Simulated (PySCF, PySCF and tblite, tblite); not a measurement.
# 2-ethyltetrahydrofuran (C₆H₁₂O): a scan of pseudorotation, part 4 of 4

PySCF and tblite. Atoms count from 0. Earlier steps stand in the parts before.

## (17) Couplings, coordinate held at 216: B3LYP/6-31G*+pcJ-1

The job: settings as JSON, then the geometry in Å.

```
{"job": {"kind": "j", "xc": "B3LYP", "basis": {"default": "6-31G*", "H": "pcJ-1"}, "nuclei": ["H"], "every": 4, "pop": false}, "charge": 0, "multiplicity": 1}
C      2.526138    -0.426497     0.188925
C      1.442323     0.614241     0.434861
C      0.183540     0.337197    -0.381418
C     -0.599610    -0.918398     0.068025
C     -2.052282    -0.436490     0.187000
C     -2.004515     0.941966    -0.482304
O     -0.708245     1.431897    -0.241220
H      3.407140    -0.201601     0.784351
H      2.176525    -1.420933     0.455675
H      2.812945    -0.436286    -0.860077
H      1.807562     1.605730     0.163454
H      1.172542     0.639533     1.491988
H      0.455876     0.237230    -1.446087
H     -0.227237    -1.279297     1.025288
H     -0.498957    -1.718387    -0.663490
H     -2.336640    -0.331306     1.233548
H     -2.759789    -1.102432    -0.302439
H     -2.714391     1.657411    -0.066892
H     -2.180404     0.845968    -1.565303
```

Output:

```text
coarse grid: 15048 points
cycle   1  E = -311.0489679273  dE =  7.397e-01  |g| = 6.741e-01  |ddm| = 3.503e+00
cycle   2  E = -310.9510089987  dE =  9.796e-02  |g| = 9.802e-01  |ddm| = 1.644e+00
cycle   3  E = -311.1485328727  dE = -1.975e-01  |g| = 1.197e-01  |ddm| = 1.096e+00
cycle   4  E = -311.1511790327  dE = -2.646e-03  |g| = 4.230e-02  |ddm| = 1.276e-01
cycle   5  E = -311.1515946297  dE = -4.156e-04  |g| = 6.406e-03  |ddm| = 4.158e-02
cycle   6  E = -311.1516031982  dE = -8.568e-06  |g| = 1.485e-03  |ddm| = 7.263e-03
final grid: 142920 points
cycle   7  E = -311.0973835006  dE = -5.965e-05  |g| = 8.653e-03  |ddm| = 3.575e-02
cycle   8  E = -311.0973710761  dE =  1.242e-05  |g| = 1.136e-02  |ddm| = 1.720e-02
cycle   9  E = -311.0974023471  dE = -3.127e-05  |g| = 1.184e-03  |ddm| = 9.994e-03
cycle  10  E = -311.0974026076  dE = -2.605e-07  |g| = 3.111e-04  |ddm| = 1.355e-03
cycle  11  E = -311.0974026257  dE = -1.816e-08  |g| = 5.615e-05  |ddm| = 3.104e-04
cycle  12  E = -311.0974026264  dE = -6.092e-10  |g| = 2.340e-05  |ddm| = 7.033e-05
converged SCF energy = -311.0974026264

Indirect spin-spin couplings (Hz)
  i      j    bonds     total        FC       PSO       DSO        SD
  7 H    8 H    2    -14.002   -13.491     2.135    -2.646         -
  7 H    9 H    2    -14.032   -13.499     2.173    -2.705         -
  7 H   10 H    3      4.192     4.317     0.344    -0.469         -
  7 H   11 H    3      3.707     3.815     0.294    -0.402         -
  7 H   12 H    4     -0.712    -0.306     0.977    -1.383         -
  7 H   13 H    5     -0.186    -0.035     0.337    -0.488         -
  7 H   15 H    6     -0.218    -0.006     0.524    -0.735         -
  7 H   16 H    6     -0.308    -0.021     0.717    -1.004         -
  7 H   18 H    6     -0.331    -0.037     0.712    -1.006         -
  8 H    9 H    2    -13.279   -12.808     2.045    -2.517         -
  8 H   10 H    3     15.766    16.666     1.879    -2.779         -
  8 H   11 H    3      3.953     4.053     0.293    -0.392         -
  8 H   12 H    4     -0.236    -0.193     0.131    -0.174         -
  8 H   13 H    5      0.514    -0.154    -1.576     2.244         -
  8 H   14 H    5      0.672     0.337    -0.798     1.134         -
  8 H   16 H    6     -0.157    -0.016     0.395    -0.536         -
  8 H   17 H    6     -0.246     0.057     0.713    -1.017         -
  8 H   18 H    6     -0.222    -0.005     0.536    -0.753         -
  9 H   10 H    3      4.026     4.118     0.324    -0.416         -
  9 H   11 H    3     14.787    15.686     1.876    -2.775         -
  9 H   12 H    4      0.266    -0.265    -1.168     1.698         -
  9 H   13 H    5     -0.198     0.007     0.464    -0.669         -
  9 H   15 H    6     -0.266     0.011     0.688    -0.966         -
  9 H   16 H    6     -0.216    -0.001     0.542    -0.757         -
  9 H   17 H    6     -0.278     0.030     0.726    -1.034         -
 10 H   11 H    2    -13.276   -13.036     1.677    -1.918         -
 10 H   12 H    3      2.935     2.937     0.182    -0.184         -
 10 H   13 H    4     -0.187     0.263     1.028    -1.478         -
 10 H   14 H    4     -0.629    -0.126     1.149    -1.652         -
 10 H   15 H    5     -0.305     0.011     0.698    -1.014         -
 10 H   17 H    5     -0.313    -0.000     0.713    -1.025         -
 10 H   18 H    5     -0.333    -0.014     0.719    -1.039         -
 11 H   12 H    3     10.069    10.944     1.743    -2.618         -
 11 H   13 H    4      0.236    -0.382    -1.361     1.979         -
 11 H   14 H    4     -0.443    -0.044     0.897    -1.296         -
 11 H   16 H    5     -0.278     0.064     0.809    -1.152         -
 11 H   17 H    5     -0.267    -0.026     0.472    -0.712         -
 11 H   18 H    5     -0.242     0.210     1.018    -1.470         -
 12 H   13 H    3      6.385     7.075     1.376    -2.065         -
 12 H   14 H    3      9.526     9.158    -0.582     0.950         -
 12 H   15 H    4     -0.962    -0.340     1.403    -2.025         -
 12 H   16 H    4     -0.677    -0.372     0.647    -0.952         -
 12 H   17 H    4     -1.517    -0.840     1.370    -2.047         -
 12 H   18 H    4      0.301     0.040    -0.658     0.919         -
 13 H   14 H    2    -12.652   -12.381     1.715    -1.986         -
 13 H   15 H    3     13.633    13.364    -0.422     0.691         -
 13 H   16 H    3      1.890     2.449     1.126    -1.686         -
 13 H   18 H    4     -1.062    -0.449     1.381    -1.994         -
 14 H   15 H    3      7.621     8.366     1.512    -2.258         -
 14 H   16 H    3     11.781    11.609    -0.229     0.401         -
 14 H   17 H    4     -1.256    -0.617     1.365    -2.004         -
 14 H   18 H    4     -0.279    -0.216     0.079    -0.142         -
 15 H   16 H    2    -12.249   -11.881     1.917    -2.285         -
 15 H   17 H    3      8.749     8.635    -0.108     0.223         -
 15 H   18 H    3     10.914    11.793     1.696    -2.576         -
 16 H   17 H    3      0.195     0.615     0.911    -1.331         -
 16 H   18 H    3      6.656     6.504    -0.129     0.281         -
 17 H   18 H    2     -8.969    -8.546     1.698    -2.121         -
```

Run time: 39 s. Hardware: 1 thread of Arm Neoverse V1, shared host; peak memory 0.98 GiB.

Key values: HOMO -6.73 eV, LUMO 1.29 eV; dipole 1.37 D.

## (18) Couplings, coordinate held at 288: B3LYP/6-31G*+pcJ-1

The job: settings as JSON, then the geometry in Å.

```
{"job": {"kind": "j", "xc": "B3LYP", "basis": {"default": "6-31G*", "H": "pcJ-1"}, "nuclei": ["H"], "every": 4, "pop": false}, "charge": 0, "multiplicity": 1}
C      2.547956    -0.471006     0.132614
C      1.504378     0.623148     0.316095
C      0.175420     0.283513    -0.351444
C     -0.621441    -0.839283     0.320712
C     -2.050604    -0.522827    -0.117974
C     -2.026426     1.002997    -0.310321
O     -0.673360     1.420039    -0.283949
H      3.483319    -0.177739     0.603075
H      2.216500    -1.403644     0.582843
H      2.736429    -0.646791    -0.924383
H      1.864394     1.556455    -0.119578
H      1.326663     0.800408     1.378463
H      0.354065     0.024519    -1.410337
H     -0.525213    -0.753207     1.404204
H     -0.297135    -1.829162     0.009234
H     -2.791883    -0.825852     0.617916
H     -2.277266    -1.019725    -1.061540
H     -2.548733     1.527395     0.496582
H     -2.483244     1.294915    -1.264608
```

Output:

```text
coarse grid: 15048 points
cycle   1  E = -311.0497600372  dE =  7.371e-01  |g| = 6.769e-01  |ddm| = 3.492e+00
cycle   2  E = -310.9534805279  dE =  9.628e-02  |g| = 9.796e-01  |ddm| = 1.643e+00
cycle   3  E = -311.1500388528  dE = -1.966e-01  |g| = 1.177e-01  |ddm| = 1.082e+00
cycle   4  E = -311.1526001723  dE = -2.561e-03  |g| = 4.176e-02  |ddm| = 1.260e-01
cycle   5  E = -311.1530060990  dE = -4.059e-04  |g| = 6.178e-03  |ddm| = 4.150e-02
cycle   6  E = -311.1530140659  dE = -7.967e-06  |g| = 1.400e-03  |ddm| = 6.785e-03
final grid: 142920 points
cycle   7  E = -311.0976297379  dE = -5.229e-05  |g| = 8.294e-03  |ddm| = 2.794e-02
cycle   8  E = -311.0976185619  dE =  1.118e-05  |g| = 1.081e-02  |ddm| = 1.633e-02
cycle   9  E = -311.0976470711  dE = -2.851e-05  |g| = 1.102e-03  |ddm| = 9.576e-03
cycle  10  E = -311.0976472934  dE = -2.224e-07  |g| = 2.881e-04  |ddm| = 1.246e-03
cycle  11  E = -311.0976473089  dE = -1.547e-08  |g| = 5.249e-05  |ddm| = 2.782e-04
cycle  12  E = -311.0976473094  dE = -5.299e-10  |g| = 2.201e-05  |ddm| = 6.562e-05
converged SCF energy = -311.0976473094

Indirect spin-spin couplings (Hz)
  i      j    bonds     total        FC       PSO       DSO        SD
  7 H    8 H    2    -14.041   -13.529     2.141    -2.653         -
  7 H    9 H    2    -14.188   -13.659     2.167    -2.696         -
  7 H   10 H    3      4.592     4.699     0.317    -0.425         -
  7 H   11 H    3      3.446     3.564     0.306    -0.423         -
  7 H   12 H    4     -0.749    -0.349     0.960    -1.361         -
  7 H   15 H    6     -0.277    -0.011     0.671    -0.937         -
  7 H   16 H    6     -0.272     0.001     0.681    -0.955         -
  7 H   17 H    6     -0.163     0.100     0.638    -0.900         -
  7 H   18 H    6     -0.232     0.064     0.714    -1.010         -
  8 H    9 H    2    -13.029   -12.545     2.063    -2.547         -
  8 H   10 H    3     15.927    16.825     1.882    -2.781         -
  8 H   11 H    3      4.236     4.328     0.270    -0.362         -
  8 H   12 H    4     -0.255    -0.201     0.155    -0.209         -
  8 H   13 H    5      0.348     0.019    -0.775     1.105         -
  8 H   14 H    5      0.816     0.242    -1.366     1.940         -
  8 H   17 H    6     -0.245     0.001     0.585    -0.831         -
  8 H   18 H    6     -0.247     0.032     0.671    -0.950         -
  9 H   10 H    3      3.798     3.898     0.342    -0.443         -
  9 H   11 H    3     14.701    15.601     1.877    -2.776         -
  9 H   12 H    4      0.265    -0.270    -1.174     1.709         -
  9 H   13 H    5     -0.275     0.014     0.668    -0.957         -
  9 H   15 H    6     -0.267    -0.004     0.663    -0.925         -
  9 H   17 H    6     -0.263     0.044     0.731    -1.038         -
  9 H   18 H    6     -0.214    -0.021     0.448    -0.642         -
 10 H   11 H    2    -13.412   -13.171     1.685    -1.927         -
 10 H   12 H    3      2.952     2.958     0.172    -0.178         -
 10 H   13 H    4     -0.510    -0.099     0.951    -1.362         -
 10 H   14 H    4     -1.124    -0.613     1.129    -1.640         -
 10 H   16 H    5     -0.337     0.021     0.843    -1.201         -
 10 H   17 H    5     -0.304     0.002     0.691    -0.997         -
 10 H   18 H    5     -0.297     0.003     0.677    -0.977         -
 11 H   12 H    3      9.667    10.542     1.735    -2.610         -
 11 H   13 H    4      0.283    -0.381    -1.458     2.122         -
 11 H   14 H    4     -0.354    -0.092     0.562    -0.823         -
 11 H   15 H    5     -0.253    -0.063     0.433    -0.623         -
 11 H   16 H    5     -0.192     0.192     0.924    -1.308         -
 11 H   18 H    5     -0.309     0.123     0.978    -1.409         -
 12 H   13 H    3      9.764    10.620     1.651    -2.507         -
 12 H   14 H    3      4.569     4.364    -0.227     0.432         -
 12 H   15 H    4     -0.959    -0.389     1.278    -1.848         -
 12 H   17 H    4     -0.820    -0.109     1.507    -2.218         -
 12 H   18 H    4      0.156     0.228     0.039    -0.111         -
 13 H   14 H    2    -11.818   -11.523     1.734    -2.029         -
 13 H   15 H    3      9.624     9.490    -0.159     0.294         -
 13 H   16 H    3     12.134    12.971     1.697    -2.534         -
 13 H   17 H    4     -0.253    -0.192     0.030    -0.092         -
 13 H   18 H    4     -1.095    -0.453     1.392    -2.034         -
 14 H   15 H    3      0.077     0.489     0.868    -1.280         -
 14 H   16 H    3      8.945     8.804    -0.142     0.283         -
 14 H   17 H    4     -1.240    -0.634     1.360    -1.967         -
 14 H   18 H    4     -0.762    -0.272     1.112    -1.601         -
 15 H   16 H    2    -12.696   -12.339     1.909    -2.266         -
 15 H   17 H    3      9.502     9.311    -0.211     0.402         -
 15 H   18 H    3      2.059     2.609     1.141    -1.691         -
 16 H   17 H    3      8.324     9.113     1.527    -2.317         -
 16 H   18 H    3     11.845    11.623    -0.336     0.558         -
 17 H   18 H    2     -8.758    -8.361     1.700    -2.097         -
```

Run time: 39 s. Hardware: 1 thread of Arm Neoverse V1, shared host; peak memory 0.98 GiB.

Key values: HOMO -6.56 eV, LUMO 1.30 eV; dipole 1.48 D.

## (19) The scan in numbers

The job: settings as JSON, then the geometry in Å.

```
{"job": {"smiles": "CCC1CCCO1", "charge": 0, "mult": 1, "motion": "pseudorotation", "what": "5-membered ring", "atoms": [2, 3, 4, 5, 6], "ring": [2, 3, 4, 5, 6], "study": "scan", "drives": [{"terms": [["phase", [2, 3, 4, 5, 6], 1]], "values": [0, 18, 36, 54, 72, 90, 108, 126, 144, 162, 180, 198, 216, 234, 252, 270, 288, 306, 324, 342], "periodic": true}], "seed": 431, "jobs": [{"kind": "nmr", "xc": "PBE0", "basis": "pcSseg-1", "every": 2}, {"kind": "j", "xc": "B3LYP", "basis": {"default": "6-31G*", "H": "pcJ-1"}, "nuclei": ["H"], "every": 4}], "xc": "PBE0", "basis": "pcSseg-1", "kind": "scan"}, "charge": 0, "multiplicity": 1}
C      2.497887    -0.324291     0.304722
C      1.375156     0.701589     0.226904
C      0.187753     0.199579    -0.600677
C     -0.576014    -0.957580     0.071815
C     -2.042472    -0.567843    -0.110514
C     -1.942847     0.955792    -0.109546
O     -0.754625     1.249639    -0.810423
H      3.331764     0.072521     0.878537
H      2.156553    -1.239160     0.783428
H      2.854441    -0.572720    -0.692425
H      1.742266     1.617913    -0.238694
H      1.027749     0.955661     1.230886
H      0.551679    -0.095183    -1.594757
H     -0.329382    -0.997266     1.133828
H     -0.337865    -1.918800    -0.377857
H     -2.688109    -0.947772     0.677901
H     -2.413137    -0.913925    -1.075802
H     -1.885669     1.337446     0.921552
H     -2.764933     1.453652    -0.626339
```

Output:

```text
coordinate    xTB      DFT (kcal/mol)
     0.00    0.000    0.097
    17.90    0.127        -
    35.90    0.379    0.902
    54.00    0.532        -
    72.00    0.495    1.180
    90.00    0.446        -
   108.00    0.450    0.861
   126.00    0.442        -
   144.00    0.399    0.277
   162.00    0.371        -
   180.00    0.393    0.114
   198.00    0.450        -
   216.00    0.466    0.096
   234.00    0.501        -
   252.00    0.571    0.106
   270.00    0.622        -
   288.00    0.602    0.192
   306.10    0.455        -
   324.10    0.280    0.000
   342.00    0.086        -
```

Shieldings (ppm) of atoms that vary much, hydrogens weighed ten times:

```csv
coordinate (°),DFT energy (kcal/mol),O6,H10,H18,H12,C4
0.0,0.10,258.5,29.80,27.57,27.68,155.0
35.9,0.90,248.8,30.14,27.61,27.65,157.7
72.0,1.18,250.9,30.32,27.56,27.72,161.1
108.0,0.86,260.1,30.28,27.60,27.69,160.5
144.0,0.28,264.3,30.16,27.79,27.67,159.2
180.0,0.11,254.9,29.96,28.02,27.81,158.0
216.0,0.10,244.9,29.70,28.11,28.10,158.3
252.0,0.11,246.2,29.64,27.85,28.28,159.6
288.0,0.19,259.3,29.65,27.55,28.09,157.8
324.1,0.00,266.8,29.66,27.47,27.83,155.7
```

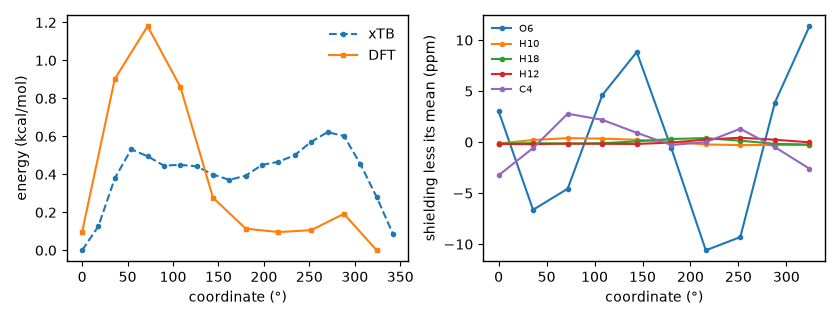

Energy and shieldings along the coordinate.

Couplings (Hz) that vary most:

```csv
coordinate (°),H14–H15,H13–H16,H16–H17,H15–H18,H12–H13,H15–H17
0.0,0.0,12.1,11.5,-0.1,7.4,4.7
72.0,7.5,2.0,7.1,3.1,0.3,10.8
144.0,13.0,0.2,0.1,11.3,0.2,9.3
216.0,7.6,1.9,0.2,10.9,6.4,8.7
288.0,0.1,12.1,8.3,2.1,9.8,9.5
```

## (20) Results

The summary covers parts 1 to 4.

| quantity | value |
| --- | --- |
| energy range along the scan | DFT 1.18, xTB 0.62 kcal/mol |
| range of σ(O6) | 244.9 to 266.8 ppm |

The coupling H14–H15 swings from 0.0 to 13.0 Hz along the coordinate. The DFT energy changes by 1.18 kcal/mol over the points computed, against kT of 0.59 kcal/mol at 298 K.
